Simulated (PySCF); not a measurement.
C$_{5}$H$_{13}$NO$_{2}$Si$_{2}$

```xyz
23

C    -1.5625    1.1968   -1.3151
C    -1.5545    0.6522   -0.1052
C    -2.7107   -0.0690    0.4405
C    -3.2615   -1.1758   -0.4217
O    -3.1450    0.1660    1.5535
Si   -0.0955    0.8106    1.1293
O    -0.6024    0.2552    2.5639
Si    1.6317   -0.5968    0.5977
N     2.7909    0.3809   -0.2089
C     4.0451   -0.1381   -0.6925
H    -0.7066    1.7319   -1.6920
H    -2.4255    1.1779   -1.9649
H    -3.6462   -0.7568   -1.3495
H    -4.0581   -1.7010    0.0989
H    -2.4614   -1.8679   -0.6758
H     0.1076    2.2699    1.2089
H    -1.5426    0.3068    2.7635
H     1.2022   -1.7787   -0.1973
H     2.3658   -1.1698    1.7348
H     2.4857    1.1720   -0.7543
H     3.9653   -0.5464   -1.7061
H     4.8063    0.6446   -0.6942
H     4.3671   -0.9373   -0.0304
```

Geometry: GFN2-xTB.

All numbers below come from PySCF 2.14.0, PBE0/pcSseg-1, SCF density, gas phase, non-relativistic.

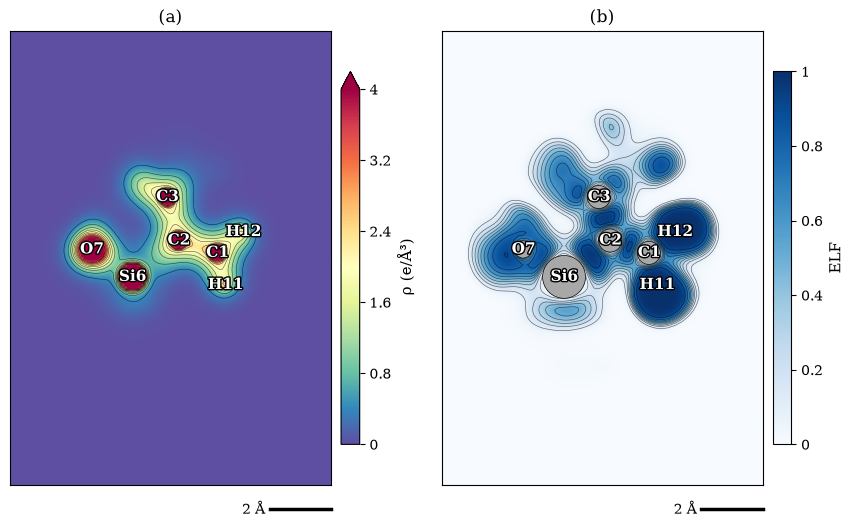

Figure 1. (a) electron density; (b) electron localisation function on the plane of atoms C3, C2 and Si6. Grey discs cover the atomic cores in the ELF map.

> What does the map show?

- Atoms in the plane: C, Si, O and H.
- C–C (1.33 Å): ρ at the midpoint is about 2.3 e/Å³; the ELF peaks at about 0.90 between the atoms (a short, multiple covalent bond).
- Si–O (1.62 Å): the density is about 1.2 e/Å³ at the midpoint; the ELF peaks at about 0.85 between the atoms: a polar covalent bond.
- C–Si (1.92 Å): the density is about 0.88 e/Å³ at the midpoint; the ELF peaks at about 0.95 between the atoms (a shared electron pair).
- The ELF also peaks beside O7, away from the bonds: lone-pair regions.

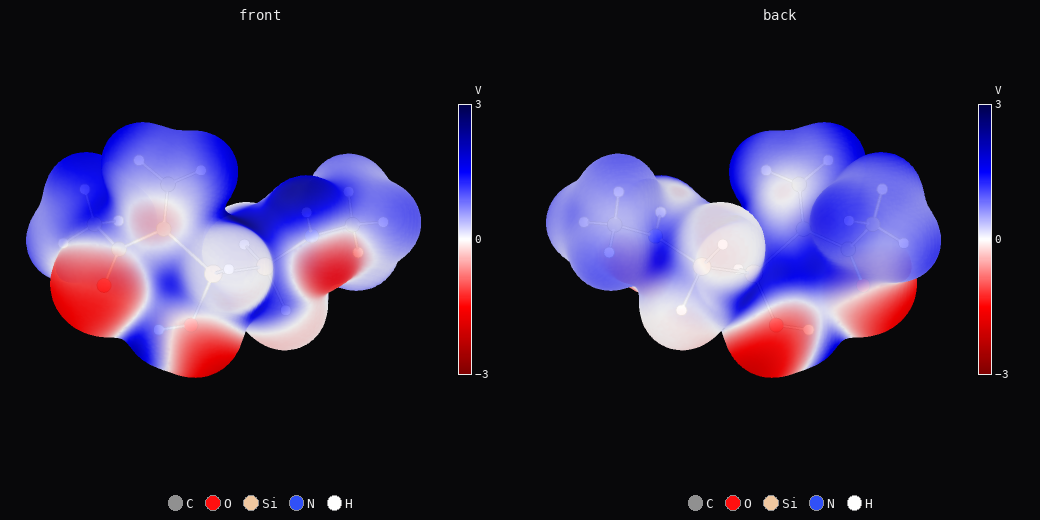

Figure 2. The electrostatic potential painted on the density surface at 0.004 e/bohr³, seen from the front and from behind; the colour scale runs from red (negative) to blue (positive).

> Where is the surface potential most negative and most positive?

The most negative region (about −1.8 V) lies over O7, the most positive (about +2.3 V) over Si6 and H20. O7 is a likely acceptor of a hydrogen bond.

> How polar is the molecule by this calculation?

Its dipole moment is 4.19 D.

The PBE0/pcSseg-1 NMR shielding run behind this (23 atoms in its input) needed 2.2 min of wall time on one thread of Arm Neoverse N1, with a peak memory of 1.2 GiB. The host was shared with other jobs.
